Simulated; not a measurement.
# Mg on the Cu(111) surface

Mg atoms on one face of a Cu(111) slab of four planes, one for every four atoms of the outermost plane. The atoms were relaxed with PBE. Deeper planes are drawn paler.

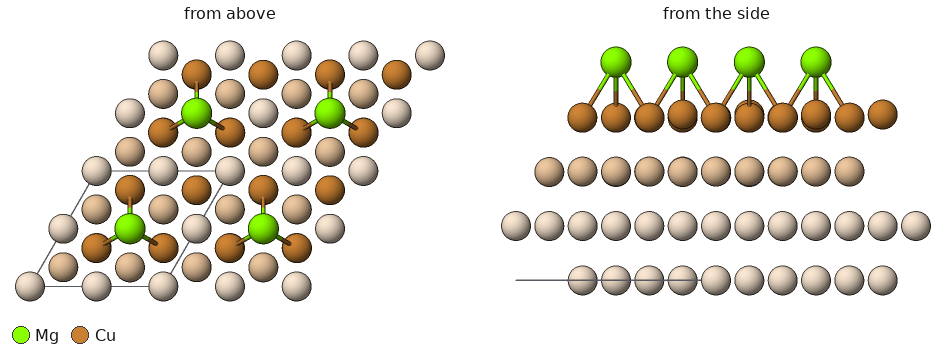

Each Mg sits in a hollow between three atoms, 2.10 Å above the outermost plane of Cu, with Mg–Cu distances of 2.59 Å. No atom of the second plane lies below it, which makes it the fcc hollow. Whether another site would be lower in energy isn't told by this run.

Cost of the run (relaxation of atoms and DOS, PBE, MgCu16, 17 atoms, k-mesh 6×6×1, cutoff 420 eV): 2.2 min of wall time on 4 threads of Arm Neoverse V2, shared host.
